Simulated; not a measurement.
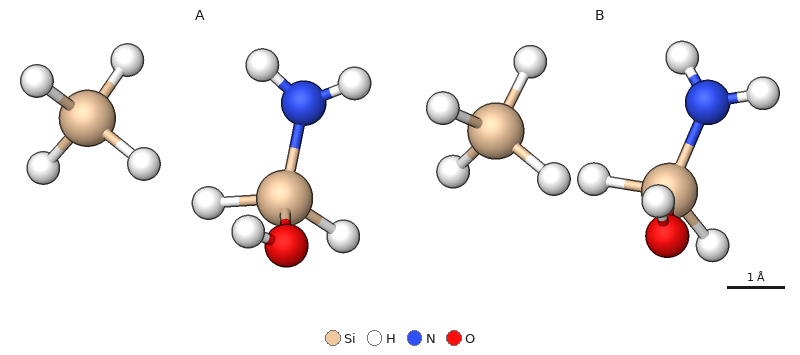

Two geometries of Si$_{2}$NH$_{9}$O, drawn at one scale. One is the start of a relaxation, the other its converged end. A ball-and-stick model, seen at a tilt.

The calculation used UKS B3LYP-D4/6-31G*. (collinear spin; force threshold 0.03 eV/Å; at most 50 steps)

Which one is relaxed?

Structure A is the relaxed one. The run was meant to prepare an end point of a later path (reaction) calculation, from a guessed geometry; whether the relaxed structure still is that end point isn't judged here. The largest move after the best rigid fit is that of an H atom, 0.62 Å. Largest moves by element: H 0.62 Å, O 0.42 Å, Si 0.31 Å, N 0.19 Å. Near-neighbour distances that change, for instance: O–Si 1.723 → 1.669 Å, H–Si 1.445 → 1.488 Å, H–Si 1.485 → 1.479 Å. Bond angles that change, for instance: H–Si–N 115.7° → 108.9°, N–Si–O 111.2° → 117.8°, H–Si–H 109.4° → 112.8°. Among other motions, groups turn about O–Si by about 30°. After 18 accepted moves (21 points after the start) the energy has fallen by 0.234 eV. The largest force component goes from 1.3 to 0.011 eV/Å. The line search rejected the trial steps at points 3, 13, 15 of the run, counted from 0.

A run of the B3LYP-D4/6-31G* relaxation behind this (13 atoms in its input) took 2.3 min of wall time on 2 threads of Arm Neoverse N1, with a peak memory of 0.26 GiB. Launch command: `dft run input.yaml --threads 2 --pin off --max-ram 3072MiB --backend cpu --events-out ev --progress --plain --runs-dir out`. The host was shared, and the program was a development build.
